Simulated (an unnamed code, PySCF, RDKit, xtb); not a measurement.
# Which structure has the formula C2H2BBe+?, part 3 of 3

Given the formula C2H2BBe+ (charge +1) and nothing else, which arrangement of the atoms is the most stable in the gas at 298.15 K, and what are its properties?

xtb, the unnamed code and PySCF; isolated molecules.

**12. Density, orbitals and dipole (PBE0/def2-TZVPD)**

The input, input.yaml:

```yaml
crystal:
  periodic: [false, false, false]
  atoms:
    - {symbol: C, position_ang: [0.000000, 0.000000, -0.487796]}
    - {symbol: C, position_ang: [0.000000, 0.000000, 0.745606]}
    - {symbol: B, position_ang: [0.000000, 0.000000, 2.153296]}
    - {symbol: Be, position_ang: [0.000000, 0.000000, -2.213131]}
    - {symbol: H, position_ang: [0.000000, 0.000000, -3.517733]}
    - {symbol: H, position_ang: [0.000000, 0.000000, 3.319759]}
basis:
  gaussian: {orbitals: def2-TZVPD}
total_charge: 1
magnetization: {spin_polarized: false}
hamiltonian: {xc: pbe0}
output: {forces: true, orbitals: {seedname: orbitals}}
```

On the command line:

```console
$ dft run input.yaml --threads 1 --pin off --max-ram 2610MiB --events-out events.jsonl --progress --plain --runs-dir runs
```

Standard output, shortened:

```text
Warning: RAYON_NUM_THREADS=1 ignored (pool sized by the plan → 1); use --threads N
Functional definition: PBE0
  name "PBE0"
[...]
772 factors; their error is unknown
[...]
mean field -3169.29371283 eV, -116.4693957221 hartree, gradient 3.1e-5 eV, S^2 0.000000; 0 other end points of the search recorded, 0 dependent functions left out
[...]
reference -3169.29374731 eV, -116.4693969894 hartree; 11, 11 occupied and 140, 140 virtual orbitals, 772 factors
[...]
Atom 1 at     0.000000     0.000000     0.745606 Å, force    -0.000000     0.000000    -0.364783 eV/Å
Atom 2 at     0.000000     0.000000     2.153296 Å, force     0.000000    -0.000000    -0.112098 eV/Å
Atom 3 at     0.000000     0.000000    -2.213131 Å, force    -0.000000    -0.000000     0.039528 eV/Å
Atom 4 at     0.000000     0.000000    -3.517733 Å, force    -0.000000     0.000000    -0.150650 eV/Å
Atom 5 at     0.000000     0.000000     3.319759 Å, force     0.000000     0.000000     0.155463 eV/Å
Dipole moment:     0.000000    -0.000000     0.666021 e Å
```

Wall time 9 s (1 thread of Intel Xeon at 2.50GHz (Skylake/Cascade Lake), shared host).

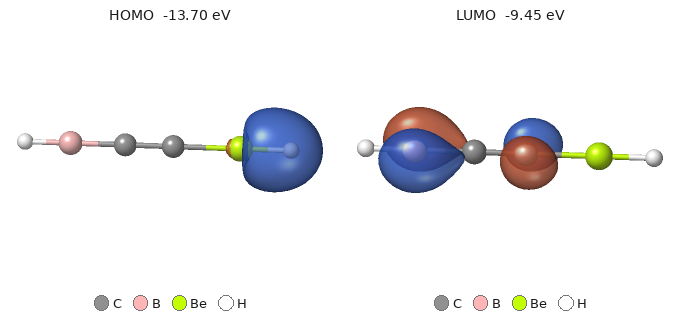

Frontier orbitals of this run, surfaces at ±0.2 Å^-3/2.

**13. Frequencies after a tight-binding relaxation (GFN2-xTB)**

The input, start.xyz:

```xyz
6
c016a
C      0.000000     0.000000    -0.487796
C      0.000000     0.000000     0.745606
B      0.000000     0.000000     2.153296
Be     0.000000     0.000000    -2.213131
H      0.000000     0.000000    -3.517733
H      0.000000     0.000000     3.319759
```

On the command line:

```console
$ xtb start.xyz --gfn 2 --ohess tight --chrg 1
```

Standard output, shortened:

```text
[...]
         ::                     SUMMARY                     ::
         :::::::::::::::::::::::::::::::::::::::::::::::::::::
         :: total energy              -6.642262243161 Eh    ::
         :: gradient norm              0.000052475649 Eh/a0 ::
         :: HOMO-LUMO gap              1.265341429738 eV    ::
         ::.................................................::
         :: SCC energy                -6.797619040937 Eh    ::
         :: -> isotropic ES            0.084759488622 Eh    ::
         :: -> anisotropic ES         -0.010223416178 Eh    ::
         :: -> anisotropic XC         -0.007378469296 Eh    ::
         :: -> dispersion             -0.001755314706 Eh    ::
         :: repulsion energy           0.155356797776 Eh    ::
         :: add. restraining           0.000000000000 Eh    ::
         :: total charge               0.999999999953 e     ::
         :::::::::::::::::::::::::::::::::::::::::::::::::::::
[...]
          | TOTAL ENERGY               -6.642262243134 Eh   |
          | TOTAL ENTHALPY             -6.609617052918 Eh   |
          | TOTAL FREE ENERGY          -6.643481802493 Eh   |
          | GRADIENT NORM               0.000053198367 Eh/α |
[...]
```

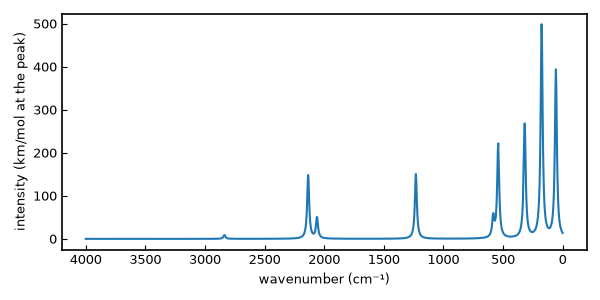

Harmonic infrared spectrum, unscaled, lines broadened by 10 cm⁻¹.

**14. Electronic excitations (TD-CAM-B3LYP/def2-SVPD)**

An in-house driver calls PySCF's response routines at TD-CAM-B3LYP/def2-SVPD; it has no typed input.

Standard output:

```text
coarse grid: 5560 points
cycle   1  E = -116.3734854824  dE =  5.921e-01  |g| = 3.079e-01  |ddm| = 1.129e+01
cycle   2  E = -116.3878365749  dE = -1.435e-02  |g| = 2.851e-01  |ddm| = 5.070e+00
cycle   3  E = -116.4095282676  dE = -2.169e-02  |g| = 1.258e-01  |ddm| = 9.968e-01
cycle   4  E = -116.4135861959  dE = -4.058e-03  |g| = 4.419e-02  |ddm| = 4.040e-01
cycle   5  E = -116.4140560498  dE = -4.699e-04  |g| = 7.075e-03  |ddm| = 2.464e-01
cycle   6  E = -116.4140722854  dE = -1.624e-05  |g| = 6.153e-04  |ddm| = 3.904e-02
cycle   7  E = -116.4140724209  dE = -1.356e-07  |g| = 6.542e-05  |ddm| = 2.518e-02
final grid: 55400 points
cycle   8  E = -116.4335331083  dE = -1.441e-05  |g| = 1.004e-03  |ddm| = 1.019e-01
cycle   9  E = -116.4335331883  dE = -7.998e-08  |g| = 8.726e-04  |ddm| = 1.076e-02
cycle  10  E = -116.4335333859  dE = -1.976e-07  |g| = 4.010e-04  |ddm| = 1.938e-03
cycle  11  E = -116.4335334271  dE = -4.124e-08  |g| = 1.629e-04  |ddm| = 9.165e-04
cycle  12  E = -116.4335334334  dE = -6.314e-09  |g| = 7.079e-06  |ddm| = 9.486e-04
cycle  13  E = -116.4335334334  dE = -2.373e-11  |g| = 1.979e-06  |ddm| = 7.793e-05
converged SCF energy = -116.4335334334

Static polarisability (au): isotropic 44.111, principal 30.824 30.824 70.685

Singlet excitations
state   eV       nm        f      main configurations
  1   3.8969    318.2   0.00000   H-1->L 0.45, H-2->L+1 0.45
  2   4.1373    299.7   0.00000   H-1->L+1 0.32, H-2->L 0.32, H-2->L+1 0.18
  3   4.1373    299.7   0.00000   H-2->L+1 0.32, H-1->L 0.32, H-2->L 0.18
  4   4.2107    294.5   0.00728   H->L+1 0.95
  5   4.2107    294.5   0.00728   H->L 0.95
  6   7.3568    168.5   0.01414   H->L+2 0.47, H-3->L 0.44
  7   7.3568    168.5   0.01414   H->L+3 0.47, H-3->L+1 0.44
  8   7.4059    167.4   1.10146   H-2->L 0.44, H-1->L+1 0.44

Triplet excitations (Tamm-Dancoff, eV): 3.1496 3.4722 3.4722
```

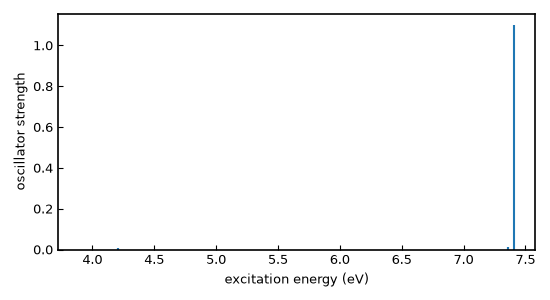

Vertical excitations as sticks.

The roots found:

| excited state | energy (eV) | strength |
| --- | --- | --- |
| 1 | 3.897 | 0.0000 |
| 2 | 4.137 | 0.0000 |
| 3 | 4.137 | 0.0000 |
| 4 | 4.211 | 0.0073 |
| 5 | 4.211 | 0.0073 |
| 6 | 7.357 | 0.0141 |
| 7 | 7.357 | 0.0141 |
| 8 | 7.406 | 1.1015 |

**15. NMR shieldings (GIAO PBE0/pcSseg-1)**

An in-house driver calls PySCF's response routines at GIAO PBE0/pcSseg-1; it has no typed input.

Standard output:

```text
coarse grid: 5560 points
cycle   1  E = -116.3680359312  dE =  5.495e-01  |g| = 2.961e-01  |ddm| = 2.259e+00
cycle   2  E = -116.3246064316  dE =  4.343e-02  |g| = 4.803e-01  |ddm| = 5.983e-01
cycle   3  E = -116.3871742856  dE = -6.257e-02  |g| = 2.022e-01  |ddm| = 3.771e-01
cycle   4  E = -116.3980805888  dE = -1.091e-02  |g| = 5.317e-02  |ddm| = 1.448e-01
cycle   5  E = -116.3987919865  dE = -7.114e-04  |g| = 7.240e-03  |ddm| = 4.417e-02
cycle   6  E = -116.3988085133  dE = -1.653e-05  |g| = 7.748e-04  |ddm| = 7.089e-03
cycle   7  E = -116.3988087426  dE = -2.293e-07  |g| = 2.104e-04  |ddm| = 1.214e-03
final grid: 55400 points
cycle   8  E = -116.4138334547  dE = -1.694e-05  |g| = 2.549e-03  |ddm| = 1.903e-02
cycle   9  E = -116.4138283190  dE =  5.136e-06  |g| = 4.810e-03  |ddm| = 5.181e-03
cycle  10  E = -116.4138349980  dE = -6.679e-06  |g| = 1.334e-03  |ddm| = 3.502e-03
cycle  11  E = -116.4138355007  dE = -5.027e-07  |g| = 2.627e-04  |ddm| = 9.534e-04
cycle  12  E = -116.4138355179  dE = -1.723e-08  |g| = 3.096e-05  |ddm| = 2.187e-04
cycle  13  E = -116.4138355182  dE = -3.564e-10  |g| = 4.974e-06  |ddm| = 3.754e-05
converged SCF energy = -116.4138355182

GIAO shielding tensors (ppm)
atom      isotropic    diamagn.    paramagn.     s11        s22        s33       span
  0 C       19.401     255.468    -236.067   -109.184   -109.184    276.572    385.757
  1 C       81.202     260.775    -179.572    -19.921    -19.921    283.448    303.369
  2 B       57.304     201.094    -143.790    -18.073    -18.073    208.059    226.132
  3 Be      91.417     144.038     -52.621     60.696     60.696    152.858     92.162
  4 H       27.273      26.770       0.502     25.164     25.164     31.489      6.325
  5 H       27.523      25.657       1.866     24.445     24.445     33.681      9.236
```

Isotropic shieldings, averaged over atoms that the bond graph makes equivalent (absolute, not shifts):

| atoms | shielding (ppm) |
| --- | --- |
| C1 | 19.4 |
| C2 | 81.2 |
| B3 | 57.3 |
| Be4 | 91.4 |
| H5 | 27.27 |
| H6 | 27.52 |

**16. One electron fewer at the same geometry (PBE0/def2-TZVPD)**

The input, input.yaml:

```yaml
crystal:
  periodic: [false, false, false]
  atoms:
    - symbol: C
      position_ang: [0.000000, 0.000000, -0.487796]
    - symbol: C
      position_ang: [0.000000, 0.000000, 0.745606]
    - symbol: B
      position_ang: [0.000000, 0.000000, 2.153296]
    - symbol: Be
      position_ang: [0.000000, 0.000000, -2.213131]
    - symbol: H
      position_ang: [0.000000, 0.000000, -3.517733]
    - symbol: H
      position_ang: [0.000000, 0.000000, 3.319759]
basis:
  gaussian:
    orbitals: def2-TZVPD
magnetization:
  spin_polarized: true
  initial_magnetization: 1
total_charge: 2
hamiltonian:
  xc: {name: PBE0}
```

On the command line:

```console
$ dft run input.yaml --threads 1 --pin off --max-ram 2610MiB --events-out events.jsonl --progress --plain --runs-dir runs
```

Standard output, shortened:

```text
Warning: RAYON_NUM_THREADS=1 ignored (pool sized by the plan → 1); use --threads N
[... 2 set-up lines as earlier in the session ...]
[...]
772 factors; their error is unknown
[...]
mean field -3152.54645757 eV, -115.8539454428 hartree, gradient 3.7e-6 eV, S^2 0.755199; 11 other end points of the search recorded, 0 dependent functions left out
reference -3152.54649305 eV, -115.8539467468 hartree; 11, 10 occupied and 140, 141 virtual orbitals, 772 factors
Total energy: -3152.54649305 eV, -115.8539467468 hartree
```

Run time: 71 s. Hardware: 1 thread of Intel Xeon at 2.50GHz (Skylake/Cascade Lake), shared host.

Difference from the parent: 16.75 eV.

**17. One electron more at the same geometry (PBE0/def2-TZVPD)**

The input, input.yaml:

```yaml
crystal:
  periodic: [false, false, false]
  atoms:
    - {symbol: C, position_ang: [0.000000, 0.000000, -0.487796]}
    - {symbol: C, position_ang: [0.000000, 0.000000, 0.745606]}
    - {symbol: B, position_ang: [0.000000, 0.000000, 2.153296]}
    - {symbol: Be, position_ang: [0.000000, 0.000000, -2.213131]}
    - {symbol: H, position_ang: [0.000000, 0.000000, -3.517733]}
    - {symbol: H, position_ang: [0.000000, 0.000000, 3.319759]}
basis:
  gaussian:
    orbitals: def2-TZVPD
magnetization:
  spin_polarized: true
  initial_magnetization: 1
hamiltonian:
  xc: pbe0
scf:
  lower_state_search: off
```

On the command line:

```console
$ dft run input.yaml --threads 1 --pin off --max-ram 2610MiB --events-out events.jsonl --progress --plain --runs-dir runs
```

Standard output, shortened:

```text
Warning: RAYON_NUM_THREADS=1 ignored (pool sized by the plan → 1); use --threads N
[... 2 set-up lines as earlier in the session ...]
[...]
772 factors; their error is unknown
[...]
mean field -3176.63412374 eV, -116.7391508476 hartree, gradient 4.4e-6 eV, S^2 0.766262; 0 other end points of the search recorded, 0 dependent functions left out
reference -3176.63416338 eV, -116.7391523042 hartree; 12, 11 occupied and 139, 140 virtual orbitals, 772 factors
Total energy: -3176.63416338 eV, -116.7391523042 hartree
Checks for a lower state left out: stability, starts, cluster_reference, orbital_swaps, neighbouring_geometries, increment
```

Wall time 7.8 s (1 thread of Intel Xeon at 2.50GHz (Skylake/Cascade Lake), shared host).

Parent less the species with the added electron: 7.34 eV.

**18. The triplet at the same geometry (PBE0/def2-TZVPD)**

Edit input.yaml of step 17 so:

```diff
@@ -12,8 +12,7 @@
     orbitals: def2-TZVPD
+total_charge: 1
 magnetization:
   spin_polarized: true
-  initial_magnetization: 1
+  initial_magnetization: 2
 hamiltonian:
   xc: pbe0
-scf:
-  lower_state_search: off
```

On the command line:

```console
$ dft run input.yaml --threads 1 --pin off --max-ram 2610MiB --events-out events.jsonl --progress --plain --runs-dir runs
```

Standard output, shortened:

```text
Warning: RAYON_NUM_THREADS=1 ignored (pool sized by the plan → 1); use --threads N
[... 2 set-up lines as earlier in the session ...]
[...]
772 factors; their error is unknown
[...]
mean field -3166.02765068 eV, -116.3493701518 hartree, gradient 1.2e-6 eV, S^2 2.006355; 6 other end points of the search recorded, 0 dependent functions left out
reference -3166.02768724 eV, -116.3493714956 hartree; 12, 10 occupied and 139, 141 virtual orbitals, 772 factors
Total energy: -3166.02768724 eV, -116.3493714956 hartree
```

It took 75 s on 1 thread of Intel Xeon at 2.50GHz (Skylake/Cascade Lake), shared host.

It lies 3.27 eV above the singlet.

**19. Stability of the closed-shell solution (PBE0/def2-SVP)**

The input, calc.py:

```python
from pyscf import gto, dft

system = gto.M(
    atom=[
    ('C', (0.000000, 0.000000, -0.487796)),
    ('C', (0.000000, 0.000000, 0.745606)),
    ('B', (0.000000, 0.000000, 2.153296)),
    ('Be', (0.000000, 0.000000, -2.213131)),
    ('H', (0.000000, 0.000000, -3.517733)),
    ('H', (0.000000, 0.000000, 3.319759)),
],
    verbose=3,
    max_memory=1860,
    spin=0,
    charge=1,
    basis='def2-svp',
)

calc0 = dft.RKS(system, xc='pbe0')
calc0 = calc0.density_fit(auxbasis='def2-universal-jkfit')
calc0.max_cycle = 100
calc0.grids.level = 3
calc0.kernel()
if not calc0.converged:
    calc0 = calc0.newton().run(calc0.mo_coeff, calc0.mo_occ)

etot = calc0.e_tot
print('E = %.10f Eh' % etot)
mo_i, mo_e, stable_i, stable_e = calc0.stability(internal=True, external=True, return_status=True)
print('stable: internal', stable_i, 'external', stable_e)
```

On the command line:

```console
$ OMP_NUM_THREADS=1 python calc.py
```

Standard output:

```text
converged SCF energy = -116.340402818439
E = -116.3404028184 Eh
<class 'pyscf.df.df_jk.DFRKS'> wavefunction is stable in the internal stability analysis
<class 'pyscf.df.df_jk.DFRKS'> wavefunction is stable in the real -> complex stability analysis
<class 'pyscf.df.df_jk.DFRKS'> wavefunction is stable in the RHF/RKS -> UHF/UKS stability analysis
stable: internal True external True
```

**20. What came out**

The summary covers parts 1 to 3.

| quantity | value |
| --- | --- |
| lowest structure found | [BeH][C]#C[BH+], singlet, C∞v |
| next finalist | [BH]1[Be]2[CH][C]12 ‡, singlet, 6.7 kcal/mol higher in G |
| share at equilibrium, among the finalists | 100.0 % |
| funnel | 53 starts, 25 minima at GFN2-xTB, 14 screening runs, 6 relaxed, 3 ranked |
| harmonic wavenumbers, lowest and highest (B3LYP-D3(BJ)/6-311G**) | 132 and 2892 cm⁻¹ |
| rotational constants, same geometry | 0.1332 cm⁻¹ |
| HOMO energy (PBE0/def2-TZVPD) | -13.70 eV |
| LUMO energy (PBE0/def2-TZVPD) | -9.45 eV |
| HOMO–LUMO gap (PBE0/def2-TZVPD) | 4.24 eV |
| lowest excitation (TD-CAM-B3LYP/def2-SVPD) | 3.90 eV (f = 0.000) |
| lowest triplet excitation, same level, Tamm-Dancoff | 3.15 eV |
| vertical ionisation energy | 16.75 eV |
| vertical recombination energy (electron added) | 7.34 eV |
| vertical triplet less singlet | +3.27 eV |

The search ends on `[BeH][C]#C[BH+]`. The margin of 6.7 kcal/mol over the next finalist is beyond the usual error of the last level; it says nothing of structures that weren't ranked. GFN2-xTB, HF/STO-3G, B3LYP-D3(BJ)/6-311G**, HF/def2-TZVPP and MP2/def2-TZVPP already put its bonding pattern lowest among the structures in one piece; r2SCAN-D4/def2-SVP favours the singlet [Be]1[B@@H-]2[CH+][C+]12. Lowest found is not proven lowest: the search is finite, and each finalist counts with one conformer. Patterns outside the rules of the enumeration were met only by chance.

‡ marks the bonded skeleton alone, with all bonds drawn single: no Lewis structure was assigned that passes a check against the bond lengths.
